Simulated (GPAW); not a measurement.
# A Pd chain with a P atom bridging one bond: transmission at several levels, part 3 of 3

Aim: T(E), conductance and thermopower of a Pd chain with a P atom bridging one bond, and what cheaper settings cost in accuracy.

GPAW 26.7.0; GPAW LCAO, PAW setups; Landauer transmission from Green's functions with principal layers (ASE), zero bias.

So far, transmission at the Fermi level (one spin): step 2 (double-zeta polarised basis, PBE, GPAW) 1.84; step 3 (basis szp(dzp), PBE, GPAW) 1.35; step 4 (basis sz(dzp), PBE, GPAW) 1.37; step 5 (revPBE) 1.77; step 8 (mixing 0.25, mixing history 5, PBE, GPAW) 1.83.

**9. K-points along the lead 40: lead_nz = 40**

The lead's own mesh along the current sets its density and potential; where the lead is aligned to the junction's end layer, a rigid shift drops out.

Input file run.py:

```python
import json
import numpy as np
from ase import Atoms
from ase.transport.calculators import TransportCalculator
from gpaw import GPAW, FermiDirac
from gpaw.lcao.tools import get_lcao_hamiltonian
from scipy.linalg import eigh

# The junction with lead layers at both ends, along the third cell vector
device = Atoms(
    ['Pd', 'Pd', 'Pd', 'Pd', 'Pd', 'Pd', 'Pd', 'P', 'Pd', 'Pd', 'Pd', 'Pd', 'Pd', 'Pd', 'Pd'],
    positions=[
        [4.50000, 4.50000, 1.25000],
        [4.50000, 4.50000, 3.75000],
        [4.50000, 4.50000, 6.25000],
        [4.50000, 4.50000, 8.75000],
        [4.50000, 4.50000, 11.25000],
        [4.50000, 4.50000, 13.75000],
        [4.50000, 4.50000, 16.25000],
        [6.32382, 4.50000, 17.60000],
        [4.50000, 4.50000, 18.95000],
        [4.50000, 4.50000, 21.45000],
        [4.50000, 4.50000, 23.95000],
        [4.50000, 4.50000, 26.45000],
        [4.50000, 4.50000, 28.95000],
        [4.50000, 4.50000, 31.45000],
        [4.50000, 4.50000, 33.95000]],
    cell=[[9.0, 0.0, 0.0], [0.0, 9.0, 0.0], [0.0, 0.0, 35.2]],
    pbc=True)

# One principal layer of the lead: the first 5 atoms of the device
lead = Atoms(
    ['Pd', 'Pd', 'Pd', 'Pd', 'Pd'],
    positions=[
        [4.50000, 4.50000, 1.25000],
        [4.50000, 4.50000, 3.75000],
        [4.50000, 4.50000, 6.25000],
        [4.50000, 4.50000, 8.75000],
        [4.50000, 4.50000, 11.25000]],
    cell=[[9.0, 0.0, 0.0], [0.0, 9.0, 0.0], [0.0, 0.0, 12.5]],
    pbc=True)

settings = dict(mode='lcao', basis='dzp', xc='PBE', h=0.2,
                occupations=FermiDirac(0.1), maxiter=250,
                mixer=dict(beta=0.1, nmaxold=8, weight=100.0),
                convergence=dict(density=0.0001))
energies = np.arange(-2, 2 + 1e-9, 0.05)
eta = 0.0001
n1, n2 = 1, 1
# k and -k transmit alike, so half of the mesh across the current serves
mesh = [(i, j) for i in range(n1) for j in range(n2) if (i, j) <= (-i % n1, -j % n2)]
weights = np.array([1 if (i, j) == (-i % n1, -j % n2) else 2 for i, j in mesh]) / (n1 * n2)


def ground_state(atoms, size, txt):
    atoms.calc = GPAW(kpts={'size': size, 'gamma': True}, symmetry={'tolerance': 1e-3}, txt=txt, **settings)
    atoms.get_potential_energy()
    return atoms.calc.get_fermi_level()


def blocks(atoms, fermi, points, nz, cells):
    """H - E_F S and S between cell 0 and the cells above it, at each point across the current."""
    kz = np.arange(nz) / nz
    calc = atoms.calc.fixed_density(kpts=[(*k, z) for k in points for z in kz], symmetry='off', txt=None)
    H, S = get_lcao_hamiltonian(calc)
    H = (H - fermi * S).reshape(len(H), len(points), nz, *S.shape[1:])
    S = S.reshape(H.shape[1:])
    phases = [np.exp(-2j * np.pi * kz * R) / nz for R in cells]
    return [(np.einsum('skzij,z->ksij', H, p), np.einsum('kzij,z->kij', S, p)) for p in phases]


def pair(a, b):
    return np.block([[a, b], [b.T.conj(), a]])


def count_channels(h, s, cells, nk=240):
    """Half the number of times that the lead's bands cross each energy, unfolded to its shortest repeat."""
    b = len(h) // cells
    bands = []
    for k in (np.arange(nk + 1) + 0.5) / nk:
        hk, sk = h[:b, :b].copy(), s[:b, :b].copy()
        for R in range(1, cells):
            phase, block = np.exp(2j * np.pi * k * R), slice(R * b, (R + 1) * b)
            hk += h[:b, block] * phase + (h[:b, block] * phase).T.conj()
            sk += s[:b, block] * phase + (s[:b, block] * phase).T.conj()
        bands.append(eigh(hk, sk, eigvals_only=True))
    below = np.array(bands)[:, :, None] < energies
    return (below[1:] != below[:-1]).sum((0, 1)) / 2


fermi_lead = ground_state(lead, (1, 1, 40), 'lead.txt')
fermi_device = ground_state(device, (1, 1, 2), 'device.txt')
T, channels, eigen, tail, misfit, shifts = [], [], [], 0.0, 0.0, []
for first in range(0, len(mesh), 493):
    points = [(i / n1, j / n2) for i, j in mesh[first:first + 493]]
    (H0k, S0k), (H1k, S1k), (H2k, _) = blocks(lead, fermi_lead, points, 5, range(3))
    [(Hk, Sk)] = blocks(device, fermi_device, points, 2, [0])
    tail = max(tail, abs(H2k).max())
    for H0, S0, H1, S1, H, S in zip(H0k, S0k, H1k, S1k, Hk, Sk):
        n = len(S0)
        # Shift the lead onto the potential of the device's first layer
        shift = ((H[:, 0, 0] - H0[:, 0, 0]) / S0[0, 0]).real.mean()
        shifts.append(shift)
        misfit = max(misfit, abs(H[:, :n, :n] - H0 - shift * S0).max())
        Tk, Ck, Ek = [], [], []
        for s in range(len(H)):
            t = s % len(H0)  # a lead without moments serves both spins
            h1, s1 = pair(H0[t] + shift * S0, H1[t] + shift * S1), pair(S0, S1)
            leads = dict(h1=h1, s1=s1, energies=energies, eta=eta, eta1=eta, eta2=eta)
            calc = TransportCalculator(h=H[s], s=S, eigenchannels=3, **leads)
            Tk.append(calc.get_transmission())
            Ek.append(np.sort(calc.eigenchannels_ne, axis=0)[::-1])
            Ck.append(count_channels(h1, s1, 10))
        T.append(Tk)
        channels.append(Ck)
        eigen.append(Ek)
T, channels = np.array(T), np.array(channels)
mean, open_channels = np.einsum('kse,k->se', T, weights), np.einsum('kse,k->se', channels, weights)

print(f'basis functions: device {len(S)}, principal layer {n}')
print(f'Fermi level: lead {fermi_lead:.4f} eV, device {fermi_device:.4f} eV; lead shifted by {np.mean(shifts):.4f} eV')
print(f'largest coupling past the next layer {tail:.2e} eV, largest misfit of the first layer {misfit:.3f} eV')
print('  E-E_F (eV)   ' + 'T (one spin)  channels')
for e, t, c in zip(energies, mean.T, open_channels.T):
    print(f'{e:10.3f}  ', *[f'{x:11.4e}' for x in t], *[f'{x:9.4f}' for x in c])

kT = 8.617333e-5 * 500
fine = np.linspace(energies[0], energies[-1], 4001)
both = np.exp(np.interp(fine, energies, np.log(np.maximum(mean.sum(0) * 2 / len(mean), 1e-30))))
fermi = lambda mu: 1 / (1 + np.exp(np.clip((fine - mu) / kT, -200, 200)))
slope = fermi(0) * (1 - fermi(0)) / kT
G = np.trapezoid(both * slope, fine) / 2
seebeck = -np.trapezoid(both * slope * fine, fine) / (2 * G * 500) * 1e6
print(f'conductance at 500 K: {G:.5g} G0 a cell; thermopower {seebeck:.4g} uV/K')
bias = [0.1, 0.2, 0.5, 1.0, 1.5, 2.0]
current = [38.74 * np.trapezoid(both * (fermi(V / 2) - fermi(-V / 2)), fine) for V in bias]
for V, I in zip(bias, current):
    print(f'current from the zero-bias T(E) at {V} V: {I:.5g} uA')
zero = abs(energies).argmin()
json.dump(dict(energies=energies.tolist(), T=mean.tolist(), channels=open_channels.tolist(), G=G, seebeck=seebeck,
               bias=bias, current=current, tail=tail, misfit=misfit, shift=np.mean(shifts), n_device=len(S), n_lead=n,
               fermi=[fermi_lead, fermi_device], energy=device.get_potential_energy(),
               moments=device.get_magnetic_moments().tolist(), mesh=mesh, weights=weights.tolist(),
               T_k=T[:, :, zero].tolist(), eigen=np.array(eigen[0]).tolist()), open('result.json', 'w'))
```

Run with:

```bash
$ OMP_NUM_THREADS=1 OPENBLAS_NUM_THREADS=1 python run.py
```

Log:

```text
basis functions: device 391, principal layer 135
Fermi level: lead -4.0228 eV, device -3.9227 eV; lead shifted by -0.0018 eV
largest coupling past the next layer 1.07e-04 eV, largest misfit of the first layer 0.092 eV
  E-E_F (eV)   T (one spin)  channels
    -2.000    1.9817e+00    3.0000
    -1.950    1.9120e+00    3.0000
    -1.900    1.8494e+00    3.0000
    -1.850    1.7956e+00    3.0000
    -1.800    1.7380e+00    3.0000
    -1.750    1.6429e+00    3.0000
    -1.700    1.4278e+00    3.0000
    -1.650    1.1269e+00    3.0000
    -1.600    1.6425e+00    3.0000
    -1.550    2.3095e+00    3.0000
    -1.500    2.5885e+00    3.0000
    -1.450    2.6467e+00    3.0000
    -1.400    2.6336e+00    3.0000
    -1.350    2.6050e+00    3.0000
    -1.300    2.5768e+00    3.0000
    -1.250    2.5518e+00    3.0000
[...]
1.650    2.6576e-01    1.0000
     1.700    2.4385e-01    1.0000
     1.750    2.2417e-01    1.0000
     1.800    2.0685e-01    1.0000
     1.850    1.9198e-01    1.0000
     1.900    1.7961e-01    1.0000
     1.950    1.6975e-01    1.0000
     2.000    1.6240e-01    1.0000
conductance at 500 K: 1.7374 G0 a cell; thermopower 21.9 uV/K
current from the zero-bias T(E) at 0.1 V: 13.379 uA
current from the zero-bias T(E) at 0.2 V: 26.33 uA
current from the zero-bias T(E) at 0.5 V: 62.346 uA
current from the zero-bias T(E) at 1.0 V: 118.15 uA
current from the zero-bias T(E) at 1.5 V: 168.83 uA
current from the zero-bias T(E) at 2.0 V: 224.09 uA
```

Elapsed: 10 min, on 1 thread of Arm Neoverse N1, shared host; peak memory 1.5 GiB.

Numbers from this step:

* conductance: 1.737 G₀
* largest misfit of the first principal layer: 0.09242 eV
* shift that aligns the lead: -0.001840 eV
* transmission at the Fermi level (one spin): 1.840

One spin. Transmission, zone mean against energy, zero at the Fermi level:

| energy (eV) | transmission, zone mean |
| --- | --- |
| -2.000 | 1.98 |
| -1.800 | 1.74 |
| -1.600 | 1.64 |
| -1.450 | 2.65 |
| -1.400 | 2.63 |
| -1.200 | 2.53 |
| -1.000 | 2.31 |
| -0.800 | 2.07 |
| -0.600 | 1.38 |
| -0.400 | 2.02 |
| -0.300 | 2.03 |
| -0.200 | 2.02 |
| 0.000 | 1.84 |
| 0.200 | 0.990 |
| 0.400 | 0.903 |
| 0.600 | 0.775 |
| 0.800 | 0.693 |
| 1.000 | 0.614 |
| 1.200 | 0.515 |
| 1.400 | 0.400 |
| 1.600 | 0.290 |
| 1.800 | 0.207 |
| 2.000 | 0.162 |

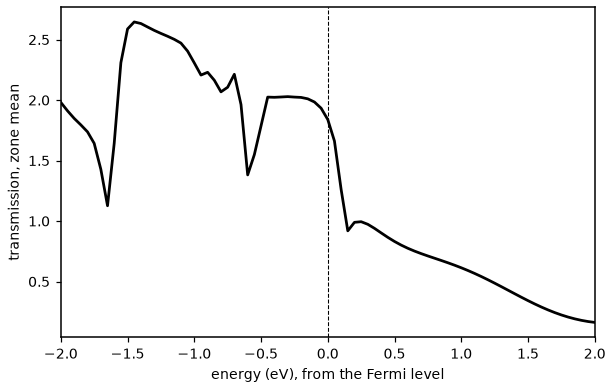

Transmission, zone mean against energy.

Crossings of the lead's bands, unfolded to its shortest repeat. Open channels, zone mean against energy, zero at the Fermi level:

| energy (eV) | open channels, zone mean |
| --- | --- |
| -2.000 | 3 |
| -1.500 | 3 |
| -1.000 | 5 |
| -0.500 | 5 |
| 0.000 | 4 |
| 0.500 | 1 |
| 1.000 | 1 |
| 1.500 | 1 |
| 2.000 | 1 |

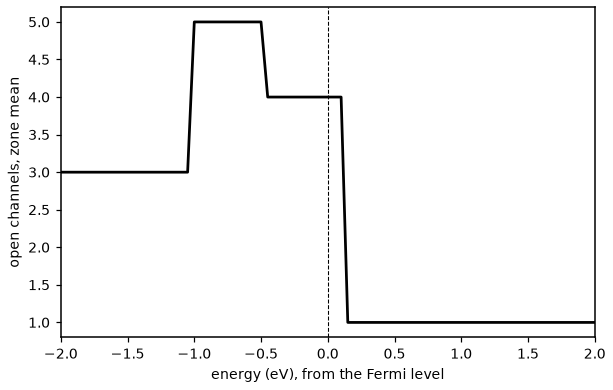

Open channels, zone mean against energy.

Not self-consistent under bias; the bias window is split evenly. Table of current through one cell, from the zero-bias transmission by bias:

| bias (V) | current through one cell, from the zero-bias transmission (μA) |
| --- | --- |
| 0.100 | 13.4 |
| 0.200 | 26.3 |
| 0.500 | 62.3 |
| 1.000 | 118 |
| 1.500 | 169 |
| 2.000 | 224 |

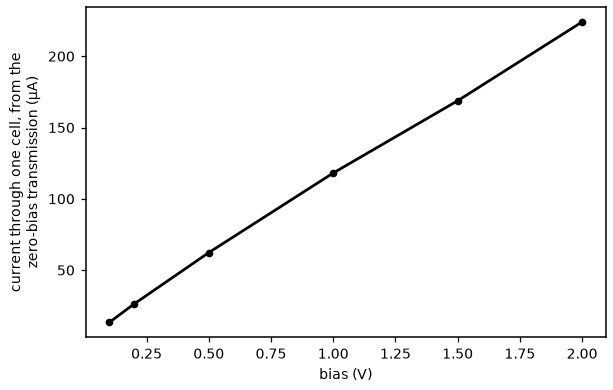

Current through one cell, from the zero-bias transmission against bias.

Transmission of the three most open eigenchannels against energy, zero at the Fermi level:

| energy (eV) | channel 1 | channel 2 | channel 3 |
| --- | --- | --- | --- |
| -2.000 | 0.964 | 0.839 | 0.178 |
| -1.800 | 0.943 | 0.780 | 0.0147 |
| -1.600 | 0.936 | 0.475 | 0.231 |
| -1.400 | 0.958 | 0.951 | 0.725 |
| -1.200 | 0.921 | 0.863 | 0.744 |
| -1.000 | 0.849 | 0.834 | 0.618 |
| -0.800 | 0.846 | 0.799 | 0.285 |
| -0.600 | 0.732 | 0.552 | 0.0899 |
| -0.400 | 0.987 | 0.721 | 0.305 |
| -0.200 | 0.994 | 0.755 | 0.263 |
| 0.000 | 0.987 | 0.681 | 0.166 |
| 0.200 | 0.990 | 1.4e-5 | 4.0e-10 |
| 0.400 | 0.903 | 1.5e-5 | 1.2e-11 |
| 0.600 | 0.775 | 1.6e-5 | 1.2e-11 |
| 0.800 | 0.693 | 1.6e-5 | 1.2e-11 |
| 1.000 | 0.614 | 1.7e-5 | 1.2e-11 |
| 1.200 | 0.515 | 1.8e-5 | 1.2e-11 |
| 1.400 | 0.400 | 1.8e-5 | 1.2e-11 |
| 1.600 | 0.290 | 1.9e-5 | 1.2e-11 |
| 1.800 | 0.207 | 2.0e-5 | 1.2e-11 |
| 2.000 | 0.162 | 2.1e-5 | 1.2e-11 |

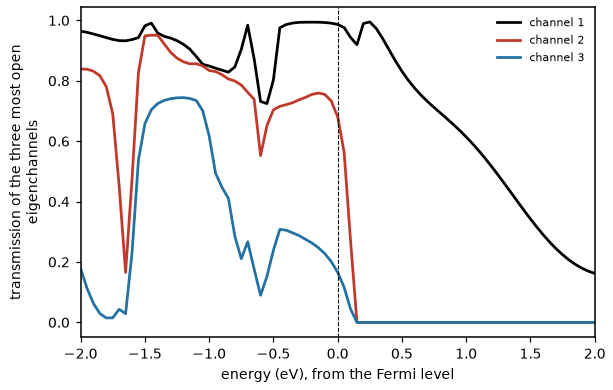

Transmission of the three most open eigenchannels, plotted against energy.

The conductance equals that of the dzp run to 0.2 %.

**10. Results**

```
conductance                                        : 1.74 G₀
transmission at the Fermi level, mean of the spins : 1.84
open channels of the lead there                    : 4
```

**Reading.** In the dzp basis the junction conducts 1.74 G₀ at 500 K, with T = 1.84 a spin at the Fermi level; no smaller basis tried comes within 10 % of that conductance. The scatterer reflects about 54 % of the incoming channels at the Fermi level. At the Fermi level the three most open eigenchannels pass 0.99, 0.68 and 0.17. Measured against the first run (dzp), the nearest curve is that of dzp-revPBE (r.m.s. 0.11) and the farthest that of szp (0.38). Over the compared runs wall time goes from 210 s (sz) to 530 s (dzp-revPBE), on a shared host. The geometry was built from estimated bond lengths and not relaxed, so the numbers describe this model structure. The run had no spin polarisation, so a magnetic state, which chains and small molecules with open shells often have, wasn't tested. An evenly spaced straight chain is an idealisation: free chains tend to dimerise, zigzag or, where a band edge lies near the Fermi level, turn magnetic. The currents use the zero-bias T(E) throughout, which holds only while the bias is small against the distance to the nearest feature. Within about eight thermal energies of the Fermi level ln T(E) bends sharply from one computed energy to the next, or the lead's channel count changes, so the thermal averages, above all the thermopower, rest on an interpolation that may be rough.

[Logs are printed without paths, hosts, clocks, repeated set-up lines and the standing remarks that a program may print on its own settings, such as how far it seeks lower states.]

[Hosts, paths, dates, database ids (printed as entryN), source tags and the programs' standing remarks are cut or masked in the printed files.]
